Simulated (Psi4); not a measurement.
GeHSeCl₃, SMILES [Cl][Ge]([Cl])([Cl])[SeH], singlet, geometry in Å:

```xyz
6

Cl    -0.8893    -1.0303     1.7808
Ge     0.1988    -0.4278     0.0501
Cl     2.1781    -1.1947     0.1888
Cl    -0.7699    -1.3333    -1.6185
Se     0.3731     1.8802    -0.1497
H     -1.0904     2.0063    -0.2137
```

Unscaled harmonic wavenumbers and double-harmonic intensities, PBE0/def2-TZVP (dispersion D4) in Psi4, at a geometry relaxed at this level, isolated molecule. Modes within 2 cm⁻¹ of each other count as one line, with their intensities summed. Lorentzian lines of 30 cm⁻¹ full width. Close modes add up in the curve.

> Which lines are the most intense, and is the structure a minimum?

The most intense lines lie at 442.0 cm⁻¹ (82.3 km/mol), 450.7 cm⁻¹ (80.2 km/mol) and 422.0 cm⁻¹ (55.7 km/mol). It has no imaginary mode, so it is a minimum.

```tsv
cm⁻¹	km/mol
92.6	2.9
101.8	0.7
124.1	6.0
150.9 (×2)	8.4
154.7	8.6
292.5	12.2
422.0	55.7
442.0	82.3
450.7	80.2
672.8	0.2
2439.6	2.0
```

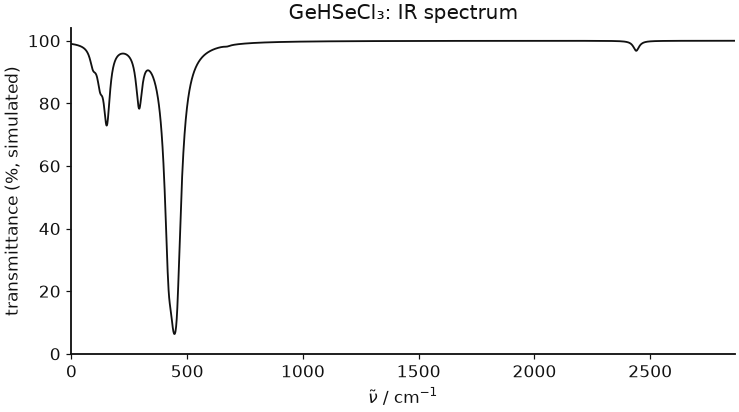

The Psi4 run behind this (6 atoms in its input) took 24 min (wall time) on 2 threads of Intel Xeon at 2.5 GHz (Skylake/Cascade Lake). The command was `psi4 -i input.inp -o input.out -n 2`. The host was shared with other jobs, which can slow a run.
